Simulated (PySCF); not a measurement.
# Frequency calculation, with input and output: AlNH4

- system: AlNH4
- method: RKS PBE0-D4/def2-TZVP, density fitting (PySCF 2.14.0)

The geometry comes from this level: PBE0-D4/def2-TZVP.

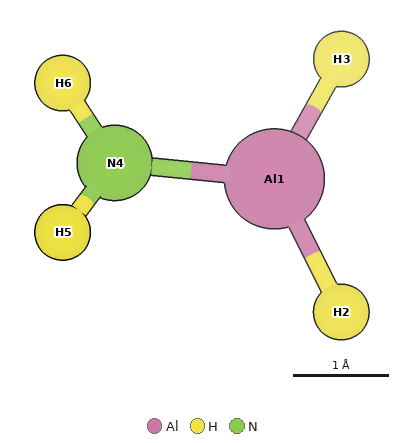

**Figure 1.** The structure as given in the input (ball-and-stick view, seen at a tilt; atoms are numbered from 1 in the order of the input). Sticks mark near contacts.

Results in brief

```csv
quantity,value
outcome,converged
total energy,−8148.5909 eV
hardware,"4 threads of Arm Neoverse V1, 23 GiB of memory available, shared host"
wall time,35 s (CPU time 2.1 min)
peak memory,1.3 GiB
```

Input file
```python
import json, numpy as np
from pyscf import gto, scf, dft, mp, cc
EV, BOHR = 27.211386245988, 0.529177210903
mol = gto.M(atom="""
Al -0.912808 -0.096277 -0.575309
H -0.365579 -0.305703 -2.046298
H -1.793648 1.138342 -0.119291
N -0.515014 -1.319441 0.635164
H 0.035251 -2.144780 0.460702
H -0.806715 -1.292568 1.598882
""", basis="def2-tzvp", charge=0, spin=0, max_memory=8670, verbose=0)
def mean_field(mol, dm=None):
    mf = dft.RKS(mol, xc="pbe0").density_fit()
    mf.conv_tol = 1e-9; mf.grids.level = 4
    mf.kernel(dm0=dm)
    if not mf.converged: mf = mf.newton().run(mf.mo_coeff, mf.mo_occ)
    assert mf.converged
    return mf
def d4(mol):
    from pyscf.dispersion.dftd4 import DFTD4Dispersion
    real = gto.M(atom=[(mol.atom_pure_symbol(i), mol.atom_coord(i)) for i in range(6)], unit='B', charge=mol.charge, spin=None, basis='def2-svp', verbose=0)
    r = DFTD4Dispersion(real, xc="pbe0", atm=True).get_dispersion(grad=True); return r["energy"], r["gradient"]
def energy_and_gradient(mol, dm=None):
    mf = mean_field(mol, dm); e, g = d4(mol)
    return mf, (mf.e_tot + e) * EV, (mf.nuc_grad_method().kernel()[:6] + g) * EV / BOHR
out = {}
from pyscf.hessian import thermo
mf = mean_field(mol); n = mol.natm; h = mf.Hessian().kernel(); x0 = mol.atom_coords()
for i in range(n):
    for a in range(3):
        g = []
        for s in (1, -1):
            x = x0.copy(); x[i, a] += s * 0.005; g.append(d4(mol.set_geom_(x, unit='B', inplace=False))[1])
        h[i, :, a, :] += (g[0] - g[1]) / 0.01
for i in range(n): h[i, i] -= h[i].sum(0)  # translational sum rule: the analytic Hessian lacks the grid's response
w = thermo.harmonic_analysis(mol, h, imaginary_freq=False)['freq_wavenumber']; r = w[w > 0] * 1.239842e-4; T = [298.15, 498.15, 698.15, 898.15]
print("Vibrations: " + " ".join(f"{a:.2f}" for a in w) + f" cm⁻¹, zero-point energy {r.sum() / 2:.6f} eV")
A = [r.sum() / 2 + 8.617333e-5 * t * np.log(1 - np.exp(-r / 8.617333e-5 / t)).sum() for t in T]
out.update(energy=(mf.e_tot + d4(mol)[0]) * EV, converged=True, hessian=(h.transpose(0, 2, 1, 3).reshape(3 * n, -1) * EV / BOHR**2).round(5).tolist(), temperatures=T, free_energy=A)
out['s2'] = mf.spin_square()[0]; out['nelec'] = mol.nelec
print(f"Total energy {out['energy']:.6f} eV, <S^2> {out['s2']:.4f}")
json.dump(out, open("out.json", "w"), default=float)
```

Launch command:
```bash
OMP_NUM_THREADS=4 python run.py
```

Output
```
Vibrations: 423.32 442.74 494.20 606.36 735.43 751.96 833.89 1568.51 1932.99 1938.13 3606.47 3697.91 cm⁻¹, zero-point energy 1.055844 eV
Total energy -8148.590931 eV, <S^2> 0.0000
```

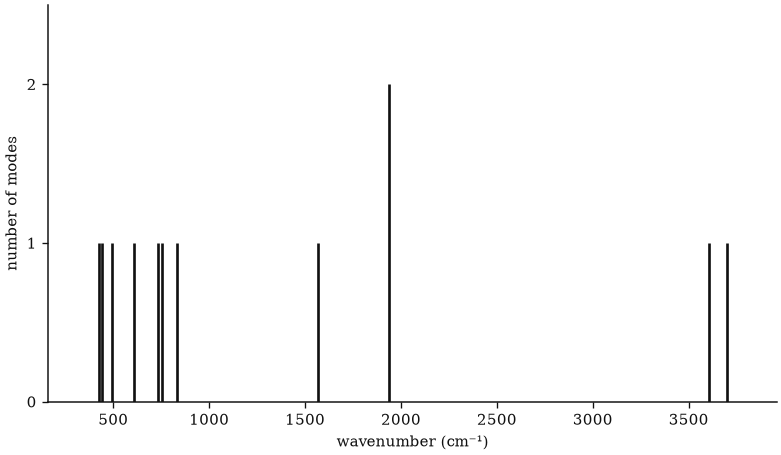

**Figure 2.** Harmonic vibrational wavenumbers from the force constants; neighbouring modes closer than 15 cm⁻¹ are counted in one stick. 12 modes from 423 to 3698 cm⁻¹, none imaginary.
